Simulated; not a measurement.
# Sc2V: a trial structure relaxed, part 2 of 3

Aim: relax Sc2V from this start, cadmium chloride type (R-3m, No. 166), and see where it ends.

DFT PBE, scalar-relativistic, plane waves, PAW.

## Step 3: Coarse relaxation

Contents of input.yaml:

```yaml
crystal:
  lattice:
    - [1.7205840373, 0.9933796571, 5.1966039402]
    - [-1.7205840373, 0.9933796571, 5.1966039402]
    - [0.0, -1.9867593142, 5.1966039402]
  atoms:
    - { symbol: Sc, position: [0.75, 0.75, 0.75], spin: 0.15 }
    - { symbol: Sc, position: [0.25, 0.25, 0.25], spin: 0.15 }
    - { symbol: V, position: [0.0, 0.0, 0.0], spin: 1.52 }
basis:
  ecutwfc: 420
kpoints:
  mp_grid: { grid: [6, 6, 6] }
hamiltonian:
  xc: pbe
scf:
  occupations: { method: gaussian, width: 0.1 }
  lower_state_search: "off"
output:
  forces: true
  stress: true
  eigenvalues: true
  populations: true
magnetization:
  spin_polarized: true
relax:
  adjacent_minimum: "off"
  f_tol: 0.04
  max_steps: 70
  cell: { stress_tol: 0.4 }
```

Command:

```console
dft run input.yaml --threads 1 --pin off --max-ram 2560MiB --backend cpu --events-out ev --progress --plain --runs-dir out
```

Output:

```text
Warning: RAYON_NUM_THREADS=1 ignored (pool sized by the plan → 1); use --threads N
basis.fft_grid_basis auto: the FFT boxes are laid along the combinations [[1, 0, -1], [0, 1, -1], [0, 0, 1]] of the cell's own vectors, 3.441, 3.441 and 5.563 Å long. The dense box has 24×24×40 points. Along the cell's own vectors, as sized, it would have 40×40×40, 2.78 times as many. Of the 12 symmetry operations that the crystal satisfies within crystal.symmetry.tolerance (time reversal apart; of a slab, those that keep its plane) the dense box along the cell's own vectors carries 12, and the one as laid loses 8 of those. basis.fft_grid_basis: typed keeps the cell's own vectors: state it where this run's energies or levels are differenced outside the engine with another run's, or held beside a run that keeps those vectors.
Engine: dft, aarch64-unknown-linux-gnu
Pseudopotentials: kind: paw
Pseudopotential: Sc, paw, valence charge 11, recommended cutoff 420 eV (normal), Sc.paw
Pseudopotential: V, paw, valence charge 13, recommended cutoff 420 eV (normal), V.paw
Functional definition: PBE
  parameter kappa = 0.804
  parameter beta = 0.06672455060314922
  exchange = pbe_x(kappa = kappa, mu = beta*pi^2/3)
  correlation = pbe_c(beta = beta)
Crystal: 3 atoms, lattice volume = 53.292 Å³
Basis set: ecut = 420 eV, 1037 PW (Γ), FFT grids on a1−a3, a2−a3, a3, exchange–correlation on 48×48×80 points (8 copies of the dense FFT grid, shifted against one another)
Bands: 23, of which v1, the nominal top of the filled ones, is band 18 counted from 1 (17 counted from 0)
Symmetry: 12 space group operations
Space group: R-3m (ITA 166), of the structure as read, at distance tolerance 3.8e-5 Å
Magnetic group: BNS 166.97 (UNI 1327), of the structure as read, at distance tolerance 3.8e-5 Å
k-points: 32 of 216
Non-local potential: Sc, projectors of the file, l = 0: 3, l = 1: 2, l = 2: 3, l = 3: 1
Non-local potential: V, projectors of the file, l = 0: 3, l = 1: 2, l = 2: 3, l = 3: 1
PAW form: soft (Blöchl's): semilocal exchange-correlation on the pseudo side does not see the compensation charge
PAW one-centre angular grid: Sc, 590 points (default); XC on 64 Gauss nodes
PAW one-centre angular grid: V, 590 points (default); XC on 64 Gauss nodes
Initial density: superposition of atomic densities (chi_scale 0.1, normalization cell)
Starting moments: Σ|m| = 1.82 μB on 3 of 3 sites
Initial wavefunctions: pseudopotential atomic-orbital guess
Functional: x = pbe(κ = 0.804, μ = 0.2195149727645171), c = pbe(β = 0.06672455060314922)
SCF iter   1: F=—  HF=-7183.875146 eV  |F-HF|=—  |Δ(HF+E_count)|=         —  Δρ=1.06e-1 (↑8.34e-2 ↓1.06e-1)  dr2=4.09e1  dr2_m=1.86e-1  M=1.057 μB ∫|m|=1.290 μB  β_m=0.30  ethr=3.10e-3  ⟨swp⟩=3.9  Hψ=5248  notcnv=0
preconditioner: auto → Kerker (q_TF=auto, 2.544 Å⁻¹)  [metal: Δε(μ)=0.005 eV  Ē_g=3.775 eV  σ=0.100 eV  W_gap=0.03  n_scr=16 (ndim 8)  ℏωp=16.9 eV  f_vac=0.000  D(μ)=4.81/eV (n_scr^D=60)]
spin=Collinear: Kerker preconditioning applied to the charge; magnetization (m = ρ↑ − ρ↓) channel mixes plain (no charge-response kernel on spin).
SCF iter   2: F=—  HF=-7181.560579 eV  |F-HF|=—  |Δ(HF+E_count)|=    2.31e0  Δρ=6.80e-2 (↑6.80e-2 ↓2.38e-2)  dr2=4.09e0  dr2_m=3.28e-1  M=1.166 μB ∫|m|=1.241 μB  β_m=0.30  ethr=3.10e-3  ⟨swp⟩=3.0  Hψ=3730  notcnv=0  defer=35
SCF iter   3: F=—  HF=-7181.037440 eV  |F-HF|=—  |Δ(HF+E_count)|=   5.23e-1  Δρ=2.43e-2 (↑2.43e-2 ↓1.56e-2)  dr2=2.50e0  dr2_m=7.17e-2  M=1.286 μB ∫|m|=1.389 μB  β_m=0.30  ethr=3.10e-3  ⟨swp⟩=2.3  Hψ=3145  notcnv=0  defer=30
SCF iter   4: F=—  HF=-7180.651027 eV  |F-HF|=—  |Δ(HF+E_count)|=   3.86e-1  Δρ=2.00e-2 (↑1.07e-2 ↓2.00e-2)  dr2=2.66e-1  dr2_m=2.23e-2  M=1.288 μB ∫|m|=1.409 μB  β_m=0.30  ethr=3.10e-3  ⟨swp⟩=2.9  Hψ=3058  notcnv=0  defer=28
SCF iter   5: F=—  HF=-7180.541212 eV  |F-HF|=—  |Δ(HF+E_count)|=   1.10e-1  Δρ=9.01e-3 (↑9.01e-3 ↓8.00e-3)  dr2=7.74e-2  dr2_m=2.36e-2  M=1.317 μB ∫|m|=1.435 μB  β_m=0.30  ethr=7.59e-4  ⟨swp⟩=2.1  Hψ=3359  notcnv=0  defer=27
SCF iter   6: F=—  HF=-7180.544136 eV  |F-HF|=—  |Δ(HF+E_count)|=   2.92e-3  Δρ=5.85e-3 (↑5.41e-3 ↓5.85e-3)  dr2=5.82e-2  dr2_m=9.62e-3  M=1.367 μB ∫|m|=1.506 μB  β_m=0.30  ethr=2.21e-4  ⟨swp⟩=2.3  Hψ=2314  notcnv=0  defer=27
SCF iter   7: F=—  HF=-7180.549039 eV  |F-HF|=—  |Δ(HF+E_count)|=   4.90e-3  Δρ=4.27e-3 (↑4.27e-3 ↓3.88e-3)  dr2=4.13e-3  dr2_m=7.15e-3  M=1.401 μB ∫|m|=1.537 μB  β_m=1.00  ethr=1.66e-4  ⟨swp⟩=2.0  Hψ=1879  notcnv=0  defer=27
SCF iter   8: F=—  HF=-7180.564362 eV  |F-HF|=—  |Δ(HF+E_count)|=   1.53e-2  Δρ=3.71e-3 (↑3.45e-3 ↓3.71e-3)  dr2=1.10e-3  dr2_m=6.13e-3  M=1.527 μB ∫|m|=1.683 μB  β_m=1.00  ethr=1.18e-5  ⟨swp⟩=2.0  Hψ=2760  notcnv=0  defer=26
SCF iter   9: F=—  HF=-7180.570261 eV  |F-HF|=—  |Δ(HF+E_count)|=   5.90e-3  Δρ=3.16e-3 (↑2.96e-3 ↓3.16e-3)  dr2=4.15e-4  dr2_m=4.45e-3  M=1.640 μB ∫|m|=1.801 μB  β_m=1.00  ethr=3.15e-6  ⟨swp⟩=2.0  Hψ=2641  notcnv=0  defer=26
SCF iter  10: F=—  HF=-7180.574611 eV  |F-HF|=—  |Δ(HF+E_count)|=   4.35e-3  Δρ=2.63e-3 (↑2.30e-3 ↓2.63e-3)  dr2=4.13e-4  dr2_m=2.81e-3  M=1.732 μB ∫|m|=1.895 μB  β_m=1.00  ethr=1.19e-6  ⟨swp⟩=2.0  Hψ=2663  notcnv=0  defer=26
SCF iter  11: F=—  HF=-7180.578369 eV  |F-HF|=—  |Δ(HF+E_count)|=   3.76e-3  Δρ=2.19e-3 (↑1.90e-3 ↓2.19e-3)  dr2=6.65e-4  dr2_m=1.78e-3  M=1.804 μB ∫|m|=1.967 μB  β_m=1.00  ethr=1.18e-6  ⟨swp⟩=2.2  Hψ=2355  notcnv=0  defer=26
SCF iter  12: F=—  HF=-7180.582032 eV  |F-HF|=—  |Δ(HF+E_count)|=   3.66e-3  Δρ=2.50e-3 (↑1.88e-3 ↓2.50e-3)  dr2=4.36e-3  dr2_m=1.10e-3  M=1.860 μB ∫|m|=2.022 μB  β_m=1.00  ethr=1.18e-6  ⟨swp⟩=2.0  Hψ=2411  notcnv=0  defer=26
SCF iter  13: F=—  HF=-7180.584127 eV  |F-HF|=—  |Δ(HF+E_count)|=   2.10e-3  Δρ=1.18e-3 (↑9.99e-4 ↓1.18e-3)  dr2=7.34e-5  dr2_m=5.72e-4  M=1.899 μB ∫|m|=2.064 μB  β_m=0.30  ethr=1.18e-6  ⟨swp⟩=2.0  Hψ=2646  notcnv=0  defer=26
Mixer restart at iter 13: flushing history
spin-set hold released at iteration 13 (site moments contracting): the magnetisation degrees of freedom join the quasi-Newton model from the next iteration; the mixer history was flushed
SCF iter  14: F=—  HF=-7180.586434 eV  |F-HF|=—  |Δ(HF+E_count)|=   2.31e-3  Δρ=1.37e-3 (↑1.37e-3 ↓1.26e-3)  dr2=3.68e-5  dr2_m=8.35e-4  M=1.915 μB ∫|m|=2.081 μB  β_m=0.50  ethr=2.10e-7  ⟨swp⟩=2.0  Hψ=2651  notcnv=0  defer=26
SCF iter  15: F=—  HF=-7180.590278 eV  |F-HF|=—  |Δ(HF+E_count)|=   3.84e-3  Δρ=1.95e-3 (↑5.90e-4 ↓1.95e-3)  dr2=4.08e-3  dr2_m=4.28e-4  M=1.971 μB ∫|m|=2.140 μB  β_m=0.56  ethr=1.05e-7  ⟨swp⟩=2.5  Hψ=2770  notcnv=0  defer=26
SCF iter  16: F=—  HF=-7180.590317 eV  |F-HF|=—  |Δ(HF+E_count)|=   3.84e-5  Δρ=1.05e-3 (↑1.05e-3 ↓6.63e-4)  dr2=2.07e-4  dr2_m=3.24e-4  M=1.991 μB ∫|m|=2.166 μB  β_m=0.75  ethr=1.05e-7  ⟨swp⟩=2.7  Hψ=2822  notcnv=0  defer=26
SCF iter  17: F=—  HF=-7180.590498 eV  |F-HF|=—  |Δ(HF+E_count)|=   1.81e-4  Δρ=2.70e-4 (↑2.37e-4 ↓2.70e-4)  dr2=1.51e-5  dr2_m=2.90e-5  M=1.998 μB ∫|m|=2.176 μB  β_m=0.86  ethr=1.05e-7  ⟨swp⟩=2.0  Hψ=2629  notcnv=0  defer=26
SCF iter  18: F=—  HF=-7180.590519 eV  |F-HF|=—  |Δ(HF+E_count)|=   2.11e-5  Δρ=2.61e-5 (↑2.61e-5 ↓1.97e-5)  dr2=6.07e-7  dr2_m=1.44e-7  M=2.002 μB ∫|m|=2.183 μB  β_m=0.92  ethr=4.31e-8  ⟨swp⟩=2.5  Hψ=2466  notcnv=0  defer=26
SCF iter  19: F=—  HF=-7180.590519 eV  |F-HF|=—  |Δ(HF+E_count)|=   3.35e-7  Δρ=1.14e-5 (↑8.68e-6 ↓1.14e-5)  dr2=2.94e-7  dr2_m=1.05e-8  M=2.002 μB ∫|m|=2.184 μB  β_m=0.93  ethr=1.73e-9  ⟨swp⟩=2.5  Hψ=2534  notcnv=0  defer=26
iter 20 did not close the SCF: its close was put off until two iterations running show no level that it waits for move by more than its bar (scf_convergence_deferred on its scf_iter line)
SCF iter  20: F=-7180.590519 eV  HF=-7180.590519 eV  |F-HF|=2.12e-8  |Δ(HF+E_count)|=   2.66e-8  Δρ=4.17e-6 (↑2.35e-6 ↓4.17e-6)  dr2=2.68e-8  dr2_m=1.54e-9  M=2.002 μB ∫|m|=2.184 μB  β_m=0.97  ethr=2.86e-10  ⟨swp⟩=4.0  Hψ=5051  notcnv=0
iter 21 did not close the SCF: its close was put off until two iterations running show no level that it waits for move by more than its bar (scf_convergence_deferred on its scf_iter line)
SCF iter  21: F=-7180.590519 eV  HF=-7180.590519 eV  |F-HF|=2.88e-9  |Δ(HF+E_count)|=   4.92e-9  Δρ=1.54e-6 (↑1.54e-6 ↓8.55e-7)  dr2=3.67e-9  dr2_m=2.19e-10  M=2.002 μB ∫|m|=2.184 μB  β_m=0.98  ethr=7.65e-11  ⟨swp⟩=1.6  Hψ=3603  notcnv=0
SCF iter  22: F=-7180.590519 eV  HF=-7180.590519 eV  |F-HF|=2.16e-10  |Δ(HF+E_count)|=  3.17e-10  Δρ=3.99e-7 (↑3.99e-7 ↓2.94e-7)  dr2=2.61e-10  dr2_m=1.85e-11  M=2.002 μB ∫|m|=2.184 μB  ethr=1.05e-11  ⟨swp⟩=1.0  Hψ=3476  notcnv=0
SCF 1 converged in 22 iterations: F = -7180.590519 eV  dr2 = 2.61e-10
relax step   1: F+E_penalty+E_count = -7180.59051929 eV  Δ(F+E_penalty+E_count) = +0.000e0 eV  max|allowed force component| = 3.592e0 eV/Å  Δτ_max = 0.0000 Å  P = +24.981 GPa  Ω = 53.292 Å³  (22 SCF iters, dr2 threshold 1.00e-7 eV, accepted)
[... from here on, the SCF cycles and remarks between the steps are left out ...]
relax step   2: F+E_penalty+E_count = -7181.90294082 eV  Δ(F+E_penalty+E_count) = -1.312e0 eV  max|allowed force component| = 1.240e0 eV/Å  Δτ_max = 0.1927 Å  P = +12.913 GPa  Ω = 56.433 Å³  energy of the carried Pulay correction = -9.787e-4 eV  (14 SCF iters, dr2 threshold 3.00e-7 eV, accepted)
relax step   3: F+E_penalty+E_count = -7182.34925574 eV  Δ(F+E_penalty+E_count) = -4.463e-1 eV  max|allowed force component| = 5.534e-1 eV/Å  Δτ_max = 0.0621 Å  P = +6.189 GPa  Ω = 59.985 Å³  energy of the carried Pulay correction = -2.020e-3 eV  (12 SCF iters, dr2 threshold 3.00e-7 eV, accepted)
relax step   4: F+E_penalty+E_count = -7182.59441069 eV  Δ(F+E_penalty+E_count) = -2.452e-1 eV  max|allowed force component| = 2.513e-2 eV/Å  Δτ_max = 0.0475 Å  P = +2.475 GPa  Ω = 61.839 Å³  energy of the carried Pulay correction = -2.538e-3 eV  (11 SCF iters, dr2 threshold 3.00e-7 eV, accepted)
relax step   5: F+E_penalty+E_count = -7182.75605039 eV  Δ(F+E_penalty+E_count) = -1.616e-1 eV  max|allowed force component| = 4.230e-2 eV/Å  Δτ_max = 0.0015 Å  P = +0.652 GPa  Ω = 62.873 Å³  energy of the carried Pulay correction = -2.820e-3 eV  (10 SCF iters, dr2 threshold 3.00e-7 eV, accepted)
relax step   6: F+E_penalty+E_count = -7182.87700608 eV  Δ(F+E_penalty+E_count) = -1.210e-1 eV  max|allowed force component| = 1.624e-2 eV/Å  Δτ_max = 0.0041 Å  P = -0.503 GPa  Ω = 63.100 Å³  energy of the carried Pulay correction = -2.881e-3 eV  (10 SCF iters, dr2 threshold 3.00e-7 eV, accepted)
relax step   7: F+E_penalty+E_count = -7182.93251951 eV  Δ(F+E_penalty+E_count) = -5.551e-2 eV  max|allowed force component| = 2.133e-1 eV/Å  Δτ_max = 0.0211 Å  P = -0.828 GPa  Ω = 61.495 Å³  energy of the carried Pulay correction = -2.444e-3 eV  (11 SCF iters, dr2 threshold 3.00e-7 eV, accepted)
relax step   8: F+E_penalty+E_count = -7182.93852152 eV  Δ(F+E_penalty+E_count) = -6.002e-3 eV  max|allowed force component| = 4.590e-2 eV/Å  Δτ_max = 0.0161 Å  P = +0.785 GPa  Ω = 60.313 Å³  energy of the carried Pulay correction = -2.113e-3 eV  (11 SCF iters, dr2 threshold 3.00e-7 eV, accepted)
relax step   9: F+E_penalty+E_count = -7182.93939126 eV  Δ(F+E_penalty+E_count) = -8.697e-4 eV  max|allowed force component| = 4.897e-2 eV/Å  Δτ_max = 0.0113 Å  P = -0.334 GPa  Ω = 61.083 Å³  energy of the carried Pulay correction = -2.329e-3 eV  (10 SCF iters, dr2 threshold 3.00e-7 eV, accepted)
relax step  10: F+E_penalty+E_count = -7182.94010249 eV  Δ(F+E_penalty+E_count) = -7.112e-4 eV  max|allowed force component| = 3.814e-4 eV/Å  Δτ_max = 0.0056 Å  P = -0.003 GPa  Ω = 60.859 Å³  energy of the carried Pulay correction = -2.266e-3 eV  (8 SCF iters, dr2 threshold 3.00e-7 eV, accepted)
relax step  11: F+E_penalty+E_count = -7183.05374245 eV  Δ(F+E_penalty+E_count) = -1.136e-1 eV  max|allowed force component| = 1.539e-3 eV/Å  Δτ_max = 0.0000 Å  P = +2.459 GPa  Ω = 60.859 Å³  stress off target by 6.55e0 GPa  SCF on the basis re-selected at this cell (its energy is not comparable with the rows above)  (9 SCF iters)
relax step  12: F+E_penalty+E_count = -7183.11790665 eV  Δ(F+E_penalty+E_count) = -6.416e-2 eV  max|allowed force component| = 7.358e-2 eV/Å  Δτ_max = 0.0041 Å  P = +1.730 GPa  Ω = 61.206 Å³  energy of the carried Pulay correction = -8.025e-5 eV  (8 SCF iters, dr2 threshold 3.00e-7 eV, accepted)
relax step  13: F+E_penalty+E_count = -7183.13870828 eV  Δ(F+E_penalty+E_count) = -2.080e-2 eV  max|allowed force component| = 1.112e-2 eV/Å  Δτ_max = 0.0182 Å  P = +0.088 GPa  Ω = 62.690 Å³  energy of the carried Pulay correction = -4.559e-4 eV  (10 SCF iters, dr2 threshold 3.00e-7 eV, accepted)
relax step  14: F+E_penalty+E_count = -7183.13943154 eV  Δ(F+E_penalty+E_count) = -7.233e-4 eV  max|allowed force component| = 1.101e-2 eV/Å  Δτ_max = 0.0000 Å  P = +0.096 GPa  Ω = 62.690 Å³  stress off target by 1.74e-1 GPa  SCF on the basis re-selected at this cell (its energy is not comparable with the rows above)  (7 SCF iters)
basis re-selected at this cell: Δ(F+E_penalty+E_count) = -7.233e-4 eV, ΔP = +0.009 GPa vs the last step (what re-selecting the basis moved, of the pressure what is left beyond the Pulay correction that the steps carried, after the strain that the cell walked since its last selection, with what the two solves' SCF thresholds leave and, on support functions, any second-order correction that the steps lacked; it is no measure of the basis error at this ecutwfc). The dense FFT grid was sized anew with the basis: this SCF ran on 24×24×50 points, the steps before it on 24×24×48, so part of this shift can come from that change (see relax.cell in the input reference). This SCF's stress stands 1.74e-1 GPa from its target on what of the cell is left free (relax.cell.stress_tol is 4.00e-1 GPa) and its largest allowed force component is 1.10e-2 eV/Å (relax.f_tol is 4.00e-2 eV/Å): within both
SCF converged after 7 iterations
Magnetization: 1.9890 μB (18.4945 up, 16.5055 down)
Absolute magnetization: 2.0640 μB (∫|ρ↑−ρ↓|, with the PAW one-centre terms)
Spin contamination: 0.0878 ħ² per cell (⟨S²⟩ above its minimum at these occupations)
Per-site moments (μB) at R_I (Å): [(0.09449385270234073, 1.1685085074922625), (0.09449385270234034, 1.168508507492265), (1.4670538955885413, 1.1685085074922625)]
Free energy (F): -7183.139432 eV
Harris-Foulkes:  -7183.139432 eV  (|F-HF|=1.92e-10)
Internal energy: -7183.120481 eV  (E = F + TS)
E sigma→0 (E₀):  -7183.129956 eV
Entropy (-TS):   -0.018951 eV (-6.317 meV/atom)
Fermi energy:    10.844856 eV
--- Per-component energies (eV) ---
  E_band       = -517.940868
  E_kinetic    = 856.330418
  E_local      = -2944.093783  (includes V_loc(G=0)·N_el)
  E_nonlocal   = 124.307522
  E_hartree    = 1149.788654
  E_xc         = -337.761429
  E_vxc        = -421.823848  (∫ρ·V_xc dr)
  E_paw        = -3025.370703  (= ΣΔE_a)
  E_vpaw       = -432.239254  (= ΣTr[D̂ρ^β])
  E_aug_tail   = 0.000275  (compensation charges beyond the density's cutoff)
  E_ewald      = -3006.321435
  E_smearing   = -0.018951  (= −TS)
  E_closure    = -0.000000  (closes the sum)
  Σ components = -7183.139432   (vs F -7183.139432, Δ=0.00e0)
--- Forces (eV/Å), atoms counted from 1 ---
  atom   1  Sc     0.00000000     0.00000000    -0.01100640
  atom   2  Sc    -0.00000000    -0.00000000     0.01100640
  atom   3  V      0.00000000     0.00000000    -0.00000000
  max |Σ_I F_I| component: 1.35e-28 eV/Å
--- Stress (GPa, compression-positive) ---
        0.057323       0.000000       0.000000
        0.000000       0.057323      -0.000000
        0.000000      -0.000000       0.173861
  P = ⅓ Tr σ = 0.0962 GPa (0.962 kbar)
--- Band table (eV; the first three rows and the last of 64) ---
  k-point 0 ↑: bands = ["-53.5354", "-38.3395", "-38.3183", "-27.3621", "-27.3621", "-27.3184", "-17.0772", "-16.8927", "-16.7876", "-16.7876", "-16.7686", "-16.7686", "5.1707", "7.9540", "8.1040", "10.5114", "10.5114", "10.5331", "11.0994", "11.0994", "12.4941", "12.5963", "12.5963"]
  k-point 1 ↑: bands = ["-53.5322", "-38.3253", "-38.3063", "-27.3911", "-27.3692", "-27.3147", "-17.0524", "-16.9076", "-16.8694", "-16.8610", "-16.8119", "-16.7885", "5.8075", "8.2705", "8.7208", "10.1249", "10.3847", "10.6530", "10.7265", "11.2421", "12.0065", "12.3298", "12.8230"]
  k-point 2 ↑: bands = ["-53.5258", "-38.2957", "-38.2832", "-27.4488", "-27.3835", "-27.3072", "-17.0801", "-17.0678", "-16.9772", "-16.8854", "-16.8594", "-16.8289", "7.3906", "8.7045", "9.4954", "9.8306", "10.0645", "10.5096", "10.6457", "11.7802", "11.8633", "11.9566", "12.4394"]
  k-point 31 ↓: bands = ["-52.1530", "-38.2694", "-38.2459", "-26.0240", "-26.0240", "-25.8746", "-16.9966", "-16.8420", "-16.7114", "-16.7114", "-16.6946", "-16.6946", "6.2556", "6.4892", "9.0615", "11.4459", "11.6932", "11.6932", "12.0093", "12.0093", "12.6437", "12.8513", "12.8513"]
--- Relaxed structure (12 steps of the walk, 12 accepted, 2 SCFs on fresh bases) ---
  F+E_penalty+E_count = -7183.13943154 eV   max|allowed force component| = 1.101e-2 eV/Å   (the final SCF, on the basis selected at the relaxed cell)
  cell:  # Å, volume = 62.6904 Å³
    - [1.5977592035538104, 0.9224667062719946, 7.089041871356036]
    - [-1.5977592035538104, 0.9224667062719946, 7.089041871356036]
    - [-1.401431259883679e-33, -1.8449334125439891, 7.089041871356036]
  atoms:
    - { symbol: Sc, position: [0.767741774594391, 0.767741774594391, 0.767741774594391] }
    - { symbol: Sc, position: [0.23225822540560873, 0.23225822540560873, 0.23225822540560873] }
    - { symbol: V, position: [1.1637290149295631e-18, 1.1637290149295633e-18, 1.1637290149295635e-18] }
--- Löwdin populations: 3 sites ---
  site symbol       q [e]    m [muB]
     0     Sc     10.8888     0.1165
     1     Sc     10.8888     0.1165
     2      V     12.8348     1.6952
  spilling = 0.011077 (of n_electrons = 35.000000)
```

Run time: 98 s. Hardware: 1 thread of Arm Neoverse V1, shared host; peak memory 0.4 GiB.

The steps of the relaxation:

| step | E - E(step 1) (eV/cell) | largest force component (eV/Å) | pressure (GPa) | volume (Å³) |
| --- | --- | --- | --- | --- |
| 1 | 0.0000 | 3.5921 | 24.98 | 53.29 |
| 2 | -1.3124 | 1.2402 | 12.91 | 56.43 |
| 3 | -1.7587 | 0.5534 | 6.19 | 59.99 |
| 4 | -2.0039 | 0.0251 | 2.47 | 61.84 |
| 5 | -2.1655 | 0.0423 | 0.65 | 62.87 |
| 6 | -2.2865 | 0.0162 | -0.50 | 63.10 |
| 7 | -2.3420 | 0.2133 | -0.83 | 61.50 |
| 8 | -2.3480 | 0.0459 | 0.78 | 60.31 |
| 9 | -2.3489 | 0.0490 | -0.33 | 61.08 |
| 10 | -2.3496 | 0.0004 | 0.00 | 60.86 |
| 11 | -2.4632 | 0.0015 | 2.46 | 60.86 |
| 12 | -2.5274 | 0.0736 | 1.73 | 61.21 |
| 13 | -2.5482 | 0.0111 | 0.09 | 62.69 |
| 14 | -2.5489 | 0.0110 | 0.10 | 62.69 |

Step 1 is the start. Steps 11, 14 each repeat the geometry before them on a plane-wave basis chosen anew, so the energy can jump there without any move.

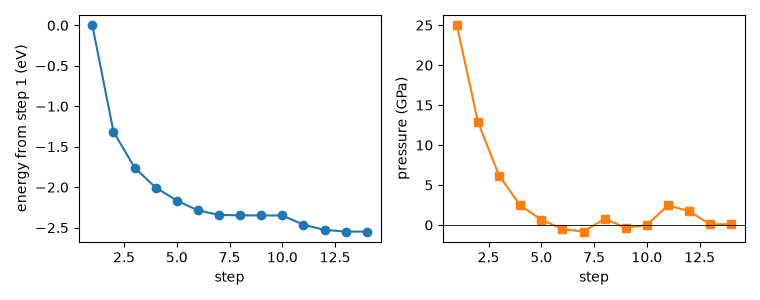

Energy and pressure along the relaxation.

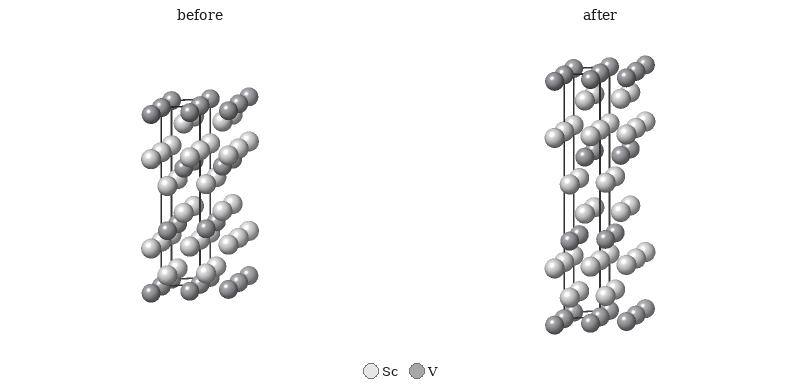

Before and after, at one scale.

Lengths and angles in the start's conventional setting:

|  | before | after | change |
| --- | --- | --- | --- |
| a (Å) | 3.441 | 3.196 | -7.1 % |
| b (Å) | 3.441 | 3.196 | -7.1 % |
| c (Å) | 15.590 | 21.267 | +36.4 % |
| volume (Å³/atom) | 17.76 | 20.90 | +17.6 % |
| shortest distance (Å) | 2.374 | 2.833 | +19.3 % |
| space group (0.01 Å) | R-3m | R-3m | same |

Forces and stress were held to the start's 12 operations: a distortion of lower symmetry was not tested.

By site:

```tsv
atom	moment in the atom's sphere (μB)	Löwdin electrons
Sc1	0.09	10.89
Sc2	0.09	10.89
V3	1.47	12.83
```

The Löwdin counts miss 0.39 of the 35 electrons, which the atomic orbitals do not span, so they are no charges.

(Part 2 of 3 ends here.)
